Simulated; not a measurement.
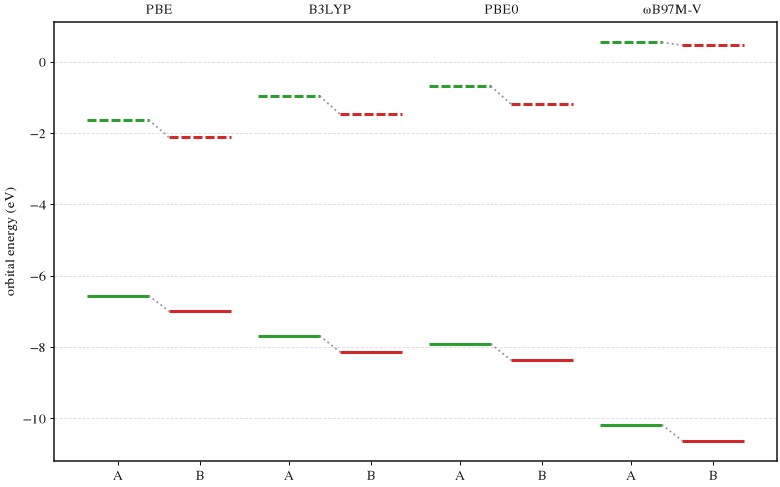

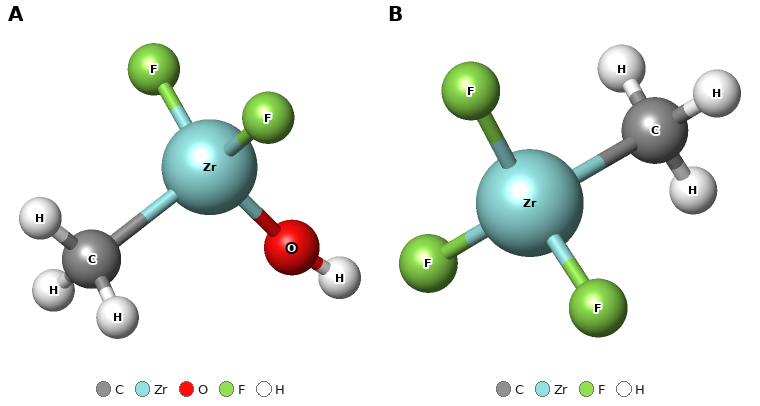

One change: A, CH₄F₂OZr (SMILES [CH3][Zr]([OH])([F])[F]), becomes B, CH₃F₃Zr (SMILES [CH3][Zr]([F])([F])[F]). OH on Zr is replaced by F. HOMO (solid) and LUMO (dashed) computed in def2-TZVPP at PBE0-D4/def2-TZVP geometries, both minima by their frequencies, gas phase. Empty levels above zero depend strongly on the basis.

**What does the change do to HOMO and LUMO?**

PBE: the HOMO falls by 0.44 eV, the LUMO falls by 0.50 eV, and the separation goes from 4.93 to 4.88 eV. B3LYP: the HOMO falls by 0.46 eV, the LUMO falls by 0.51 eV, and the separation goes from 6.72 to 6.67 eV. PBE0: the HOMO falls by 0.46 eV, the LUMO falls by 0.51 eV, and the separation goes from 7.23 to 7.18 eV. ωB97M-V: the HOMO falls by 0.45 eV, the LUMO falls by 0.08 eV, and the separation goes from 10.73 to 11.09 eV.

**Do the functionals agree on the effect?**

They agree on the direction for both levels; the HOMO shift lies between −0.46 and −0.44 eV and the LUMO shift between −0.51 and −0.08 eV, while the separations themselves differ by up to 6.2 eV between functionals.

Known limits of this run: core potentials past krypton.
